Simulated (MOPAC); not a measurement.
# Run report: C₂H₃F₂O, geometry relaxation

C₂H₃F₂O, multiplicity 2, computed with AM1, unrestricted (MOPAC 23.2.5).

The run did not end well. The geometry comes from this level: GFN2-xTB.

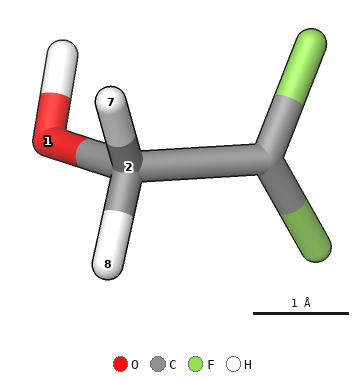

*The structure as given in the input (stick view, seen at a tilt; atoms are numbered from 1 in the order of the input).*

Input (c2h3f2o.mop)
```
GNORM=0.01 DOUBLET EF CYCLES=300 AM1 AUX(PRECISION=6) THREADS=1
C2H3F2O charge 0

O     -0.924940     0.490930     0.966320
C      0.199650    -0.261710     0.561820
C      0.341400    -0.321040    -0.924080
F     -0.548360    -1.020380    -1.631110
F      0.602950     0.832220    -1.561100
H     -0.834760     1.403350     0.664120
H      1.125620     0.149100     0.984050
H      0.038450    -1.272470     0.939980
```

Machine: 1 thread of Arm Neoverse N1, 90 GiB of memory available, shared host.

Run as:
```bash
mopac c2h3f2o.mop
```

The program's output
```
MOPAC v23.2.5
AM1 CALCULATION RESULTS

 *  AM1        - The AM1 Hamiltonian to be used
 *  DOUBLET    - SPIN STATE DEFINED AS A DOUBLET
 *  EF         - USE EF ROUTINE FOR MINIMUM SEARCH
 *  THREADS=1  - MULTI-THREADING NOT USED
 *  CYCLES=    - DO A MAXIMUM OF 300 STEPS
 *  GNORM      - EXIT WHEN GRADIENT NORM DROPS BELOW 0.010
 *  AUX        - OUTPUT AUXILIARY INFORMATION
GNORM=0.01 DOUBLET EF CYCLES=300 AM1 AUX(PRECISION=6) THREADS=1
 C2H3F2O charge 0

   ATOM   CHEMICAL          X               Y               Z
  NUMBER   SYMBOL      (ANGSTROMS)     (ANGSTROMS)     (ANGSTROMS)

     1       O         -0.92494000  *   0.49093000  *   0.96632000  *
     2       C          0.19965000  *  -0.26171000  *   0.56182000  *
     3       C          0.34140000  *  -0.32104000  *  -0.92408000  *
     4       F         -0.54836000  *  -1.02038000  *  -1.63111000  *
     5       F          0.60295000  *   0.83222000  *  -1.56110000  *
     6       H         -0.83476000  *   1.40335000  *   0.66412000  *
     7       H          1.12562000  *   0.14910000  *   0.98405000  *
     8       H          0.03845000  *  -1.27247000  *   0.93998000  *

          CARTESIAN COORDINATES

    NO.       ATOM           X           Y           Z

     1         O         -0.9249      0.4909      0.9663
     2         C          0.1996     -0.2617      0.5618
     3         C          0.3414     -0.3210     -0.9241
     4         F         -0.5484     -1.0204     -1.6311
     5         F          0.6030      0.8322     -1.5611
     6         H         -0.8348      1.4034      0.6641
     7         H          1.1256      0.1491      0.9840
     8         H          0.0384     -1.2725      0.9400

           Empirical Formula: C2 H3 O F2  =     8 atoms

      MOLECULAR POINT GROUP   :   C1

 DOUBLET STATE CALCULATION

          UHF CALCULATION, NO. OF ALPHA ELECTRONS =   16
                           NO. OF BETA  ELECTRONS =   15

          Geometry optimization using EF

          DIAGONAL MATRIX USED AS START HESSIAN
```

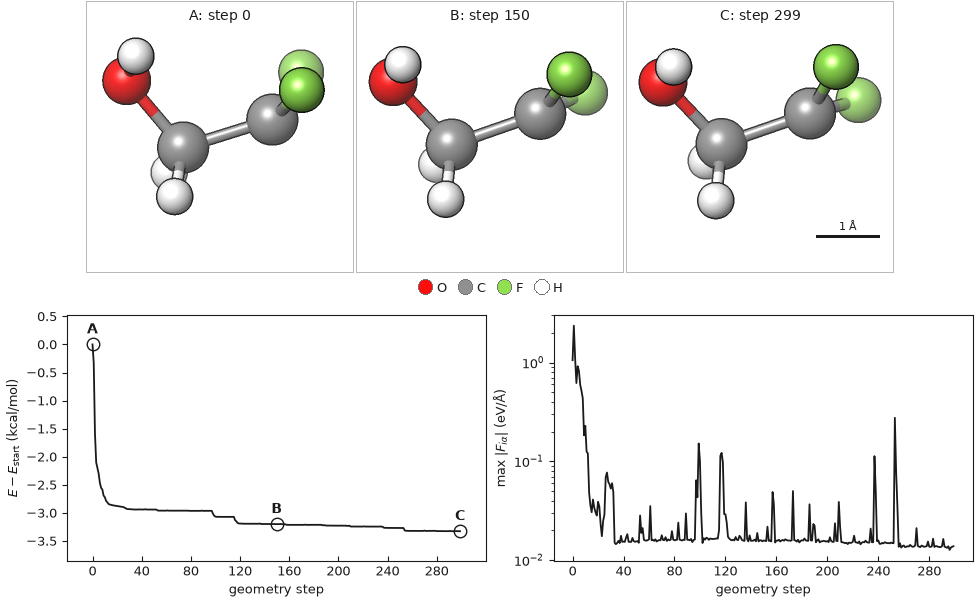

*Frames of the relaxation (ball-and-stick view, seen at a tilt) above the curves, on which the letters mark them (steps are counted from 0).*

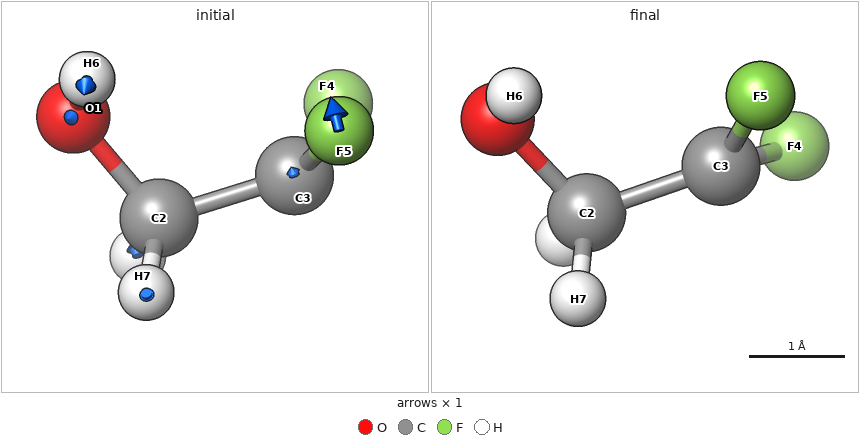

*Before (left) and after (right) the relaxation, at one scale (ball-and-stick view, seen at a tilt). The blue arrows give the displacements, at true length.*

The relaxation stopped without meeting its thresholds, so the last structure isn't shown to be converged. The largest move after the best rigid fit is that of F4, 0.52 Å. By element the largest moves are F 0.52 Å, H 0.25 Å, O 0.15 Å, C 0.11 Å. Among the contacts that change: C2–H8 1.091 → 1.124 Å, C2–H7 1.097 → 1.124 Å, C3–F5 1.343 → 1.331 Å, C3–F4 1.334 → 1.328 Å. Among the angles that change: C2–C3–F5 117.1° → 121.9°, C2–C3–F4 119.0° → 123.3°, C2–O1–H6 109.9° → 107.7°. The energy falls by 3.33 kcal/mol in 299 geometry steps. Largest force component: 1.1 eV/Å at the start, 0.014 eV/Å at the end. (Atoms are counted from 1 in the order of the input.)

```
 CYCLE:     1 TIME:   0.004 TIME LEFT:  2.00D  GRAD.:    53.901 HEAT: -137.1649
 CYCLE:     2 TIME:   0.004 TIME LEFT:  2.00D  GRAD.:    85.773 HEAT: -137.4933
 CYCLE:     3 TIME:   0.004 TIME LEFT:  2.00D  GRAD.:    52.918 HEAT: -138.7498
 CYCLE:     4 TIME:   0.004 TIME LEFT:  2.00D  GRAD.:    31.144 HEAT: -139.2666
 CYCLE:     5 TIME:   0.004 TIME LEFT:  2.00D  GRAD.:    36.610 HEAT: -139.3644
 CYCLE:     6 TIME:   0.000 TIME LEFT:  2.00D  GRAD.:    32.805 HEAT: -139.4650
 CYCLE:     7 TIME:   0.000 TIME LEFT:  2.00D  GRAD.:    25.167 HEAT: -139.6303
 CYCLE:     8 TIME:   0.004 TIME LEFT:  2.00D  GRAD.:    19.668 HEAT: -139.7190
 CYCLE:     9 TIME:   0.000 TIME LEFT:  2.00D  GRAD.:    22.515 HEAT: -139.7487
 CYCLE:    10 TIME:   0.004 TIME LEFT:  2.00D  GRAD.:    11.023 HEAT: -139.8559
[... 280 lines of further cycles ...]
 CYCLE:   291 TIME:   0.000 TIME LEFT:  2.00D  GRAD.:     0.533 HEAT: -140.4903
 CYCLE:   292 TIME:   0.004 TIME LEFT:  2.00D  GRAD.:     0.779 HEAT: -140.4862
 CYCLE:   293 TIME:   0.004 TIME LEFT:  2.00D  GRAD.:     0.544 HEAT: -140.4906
 CYCLE:   294 TIME:   0.000 TIME LEFT:  2.00D  GRAD.:     0.538 HEAT: -140.4906
 CYCLE:   295 TIME:   0.004 TIME LEFT:  2.00D  GRAD.:     0.542 HEAT: -140.4906
 CYCLE:   296 TIME:   0.000 TIME LEFT:  2.00D  GRAD.:     0.548 HEAT: -140.4907
 CYCLE:   297 TIME:   0.004 TIME LEFT:  2.00D  GRAD.:     0.676 HEAT: -140.4883
 CYCLE:   298 TIME:   0.000 TIME LEFT:  2.00D  GRAD.:     0.545 HEAT: -140.4909
 CYCLE:   299 TIME:   0.004 TIME LEFT:  2.00D  GRAD.:     0.532 HEAT: -140.4909
 CYCLE:   300 TIME:   0.000 TIME LEFT:  2.00D  GRAD.:     0.570 HEAT: -140.4909

          EXCESS NUMBER OF OPTIMIZATION CYCLES

          CURRENT VALUE OF GRADIENT NORM =    0.594133

          CURRENT VALUE OF GEOMETRY

 GNORM=0.01 DOUBLET EF CYCLES=300 AM1 AUX(PRECISION=6) THREADS=1
 C2H3F2O charge 0

  O    -0.80170221 +1   0.67156417 +1   1.05186309 +1
  C     0.07436077 +1  -0.32046924 +1   0.56936014 +1
  C     0.23766648 +1  -0.26164937 +1  -0.92007238 +1
  F    -0.23974810 +1  -1.18806073 +1  -1.74324006 +1
  F     0.37401051 +1   0.89333879 +1  -1.56805412 +1
  H    -0.42449158 +1   1.53197635 +1   0.82656105 +1
  H     1.09555058 +1  -0.21234808 +1   1.02644265 +1
  H    -0.38805525 +1  -1.29886439 +1   0.87147714 +1

 *                                                                            *
 *     Error and normal termination messages reported in this calculation     *
 *                                                                            *
 * EXCESS NUMBER OF OPTIMIZATION CYCLES                                       *
 * JOB ENDED NORMALLY                                                         *
 *                                                                            *

 TOTAL JOB TIME:             0.64 SECONDS

 == MOPAC DONE ==
```

Trajectory as extended XYZ (Å, eV, eV/Å), 13 of the 300 frames kept, from step=0 to step=299
```
8
Properties=species:S:1:pos:R:3:forces:R:3 step=0 energy=-5.94803
O    -0.9249    0.4909    0.9663   -0.2578  -0.1412   0.0965
C     0.1996   -0.2617    0.5618   -0.0877   0.5235   0.1704
C     0.3414   -0.3210   -0.9241   -0.9248   0.8752  -0.6608
F    -0.5484   -1.0204   -1.6311    0.4273  -0.0375  -0.2289
F     0.6029    0.8322   -1.5611    0.1436  -0.5110  -0.1791
H    -0.8348    1.4034    0.6641    0.2482  -0.0679  -0.0897
H     1.1256    0.1491    0.9840    0.7614   0.4162   0.3775
H     0.0384   -1.2725    0.9400   -0.3101  -1.0575   0.5141
8
Properties=species:S:1:pos:R:3:forces:R:3 step=25 energy=-6.07356
O    -0.9303    0.5004    1.0465    0.0288  -0.0053   0.0126
C     0.1677   -0.2468    0.5745    0.0113  -0.0035  -0.0011
C     0.2485   -0.2612   -0.9229    0.0242   0.0035   0.0176
F    -0.4803   -1.0634   -1.6891    0.0048  -0.0076   0.0008
F     0.6319    0.8045   -1.6224   -0.0196   0.0093  -0.0153
H    -0.7741    1.4259    0.8196    0.0001   0.0102  -0.0079
H     1.1385    0.1576    0.9702   -0.0286  -0.0018  -0.0001
H    -0.0043   -1.2922    0.9489   -0.0210  -0.0049  -0.0066
8
Properties=species:S:1:pos:R:3:forces:R:3 step=50 energy=-6.07559
O    -0.9170    0.5188    1.0480    0.0016   0.0033  -0.0002
C     0.1606   -0.2565    0.5746    0.0003   0.0014   0.0001
C     0.2502   -0.2621   -0.9223    0.0001   0.0021   0.0000
F    -0.4594   -1.0767   -1.6940    0.0132  -0.0090   0.0012
F     0.6063    0.8169   -1.6159   -0.0154   0.0068  -0.0001
H    -0.7475    1.4377    0.8036    0.0083   0.0037  -0.0010
H     1.1384    0.1198    0.9791    0.0001  -0.0079   0.0013
H    -0.0444   -1.2991    0.9405   -0.0082  -0.0003  -0.0012
8
Properties=species:S:1:pos:R:3:forces:R:3 step=75 energy=-6.07647
O    -0.9114    0.5275    1.0478    0.0010   0.0028  -0.0004
C     0.1570   -0.2606    0.5746    0.0003   0.0018   0.0004
C     0.2497   -0.2625   -0.9221    0.0021   0.0009  -0.0001
F    -0.4490   -1.0835   -1.6970    0.0130  -0.0088   0.0012
F     0.5944    0.8224   -1.6123   -0.0162   0.0070  -0.0010
H    -0.7318    1.4440    0.8017    0.0083   0.0046   0.0001
H     1.1386    0.1026    0.9818    0.0001  -0.0080   0.0012
H    -0.0617   -1.3013    0.9378   -0.0085  -0.0003  -0.0014
8
Properties=species:S:1:pos:R:3:forces:R:3 step=100 energy=-6.08101
O    -0.8838    0.5714    1.0448    0.0093  -0.0997   0.0111
C     0.1370   -0.2798    0.5738    0.0047   0.0110   0.0078
C     0.2501   -0.2655   -0.9219   -0.0187   0.0271  -0.0162
F    -0.3948   -1.1171   -1.7112    0.0329   0.0105   0.0160
F     0.5318    0.8484   -1.5957   -0.0203  -0.0261   0.0077
H    -0.6462    1.4749    0.8067    0.0331   0.0706  -0.0225
H     1.1360    0.0142    0.9968   -0.0266  -0.0084  -0.0065
H    -0.1508   -1.3091    0.9211   -0.0144   0.0150   0.0026
8
Properties=species:S:1:pos:R:3:forces:R:3 step=125 energy=-6.08650
O    -0.8478    0.6180    1.0476    0.0022   0.0041   0.0002
C     0.1101   -0.2998    0.5723    0.0006   0.0018  -0.0001
C     0.2440   -0.2640   -0.9210    0.0002   0.0019   0.0003
F    -0.3263   -1.1518   -1.7272    0.0141  -0.0072   0.0015
F     0.4611    0.8715   -1.5813   -0.0158   0.0052  -0.0019
H    -0.5469    1.5052    0.8115    0.0080   0.0017   0.0002
H     1.1229   -0.0878    1.0104   -0.0009  -0.0080   0.0012
H    -0.2575   -1.3093    0.9006   -0.0084   0.0005  -0.0013
8
Properties=species:S:1:pos:R:3:forces:R:3 step=150 energy=-6.08680
O    -0.8455    0.6208    1.0476    0.0010   0.0013   0.0013
C     0.1085   -0.3009    0.5722    0.0006   0.0017   0.0003
C     0.2438   -0.2640   -0.9209    0.0006   0.0021   0.0003
F    -0.3222   -1.1537   -1.7281    0.0139  -0.0075   0.0016
F     0.4568    0.8728   -1.5803   -0.0158   0.0050  -0.0020
H    -0.5412    1.5067    0.8114    0.0088   0.0044  -0.0007
H     1.1219   -0.0939    1.0113   -0.0007  -0.0079   0.0011
H    -0.2637   -1.3091    0.8995   -0.0084   0.0008  -0.0018
8
Properties=species:S:1:pos:R:3:forces:R:3 step=174 energy=-6.08737
O    -0.8416    0.6258    1.0480    0.0018   0.0022   0.0012
C     0.1053   -0.3028    0.5719    0.0004   0.0012   0.0002
C     0.2432   -0.2638   -0.9209    0.0007   0.0019   0.0001
F    -0.3144   -1.1574   -1.7296    0.0137  -0.0068   0.0013
F     0.4489    0.8750   -1.5792   -0.0159   0.0047  -0.0012
H    -0.5294    1.5097    0.8142    0.0084   0.0037  -0.0011
H     1.1199   -0.1052    1.0127   -0.0009  -0.0079   0.0011
H    -0.2756   -1.3086    0.8967   -0.0082   0.0010  -0.0016
8
Properties=species:S:1:pos:R:3:forces:R:3 step=199 energy=-6.08801
O    -0.8364    0.6317    1.0484    0.0022   0.0038  -0.0001
C     0.1017   -0.3054    0.5717    0.0006   0.0018  -0.0003
C     0.2426   -0.2638   -0.9207    0.0002   0.0023   0.0000
F    -0.3054   -1.1612   -1.7316    0.0137  -0.0071   0.0019
F     0.4395    0.8778   -1.5771   -0.0154   0.0041  -0.0021
H    -0.5175    1.5127    0.8123    0.0076   0.0019   0.0012
H     1.1176   -0.1187    1.0145   -0.0010  -0.0078   0.0014
H    -0.2895   -1.3079    0.8941   -0.0080   0.0010  -0.0019
8
Properties=species:S:1:pos:R:3:forces:R:3 step=224 energy=-6.08869
O    -0.8305    0.6382    1.0489    0.0016   0.0043  -0.0004
C     0.0978   -0.3082    0.5716    0.0002   0.0015  -0.0005
C     0.2421   -0.2637   -0.9204    0.0003   0.0022  -0.0001
F    -0.2956   -1.1654   -1.7337    0.0137  -0.0077   0.0016
F     0.4291    0.8807   -1.5747   -0.0149   0.0033  -0.0029
H    -0.5049    1.5158    0.8092    0.0078   0.0017   0.0036
H     1.1149   -0.1339    1.0167   -0.0013  -0.0072   0.0009
H    -0.3050   -1.3072    0.8911   -0.0075   0.0018  -0.0023
8
Properties=species:S:1:pos:R:3:forces:R:3 step=249 energy=-6.08973
O    -0.8247    0.6473    1.0489    0.0091   0.0101  -0.0008
C     0.0910   -0.3107    0.5705    0.0009   0.0015  -0.0021
C     0.2408   -0.2628   -0.9209   -0.0016   0.0034   0.0008
F    -0.2798   -1.1728   -1.7361    0.0132  -0.0053   0.0024
F     0.4142    0.8837   -1.5749   -0.0148   0.0044   0.0010
H    -0.4763    1.5217    0.8301    0.0022  -0.0060  -0.0027
H     1.1095   -0.1536    1.0189   -0.0011  -0.0084   0.0022
H    -0.3273   -1.3049    0.8847   -0.0080   0.0003  -0.0008
8
Properties=species:S:1:pos:R:3:forces:R:3 step=274 energy=-6.09206
O    -0.8046    0.6695    1.0512    0.0046   0.0016   0.0010
C     0.0755   -0.3192    0.5692    0.0009   0.0018   0.0008
C     0.2377   -0.2616   -0.9204   -0.0006   0.0012  -0.0005
F    -0.2427   -1.1874   -1.7426    0.0126  -0.0027   0.0032
F     0.3775    0.8923   -1.5696   -0.0140   0.0034  -0.0006
H    -0.4254    1.5315    0.8349    0.0052   0.0009  -0.0037
H     1.0965   -0.2064    1.0254   -0.0012  -0.0079   0.0013
H    -0.3827   -1.2993    0.8722   -0.0075   0.0017  -0.0015
8
Properties=species:S:1:pos:R:3:forces:R:3 step=299 energy=-6.09226
O    -0.8014    0.6716    1.0521    0.0053   0.0079  -0.0019
C     0.0743   -0.3206    0.5694    0.0003   0.0023   0.0009
C     0.2375   -0.2617   -0.9200    0.0007   0.0012  -0.0001
F    -0.2397   -1.1881   -1.7433    0.0122  -0.0047   0.0015
F     0.3739    0.8935   -1.5677   -0.0138   0.0023  -0.0020
H    -0.4250    1.5321    0.8243    0.0041  -0.0038   0.0029
H     1.0956   -0.2127    1.0264   -0.0018  -0.0065   0.0003
H    -0.3882   -1.2989    0.8715   -0.0070   0.0013  -0.0016
```

Outcome

| quantity | value |
| --- | --- |
| outcome | not converged |
| basis functions | 23 |
| wall time | 0.66 s |
| peak memory | 0.12 GiB |

Diagnosis

The run did not converge. Its last values are not results. Notes on the run: EXCESS NUMBER OF OPTIMIZATION CYCLES.
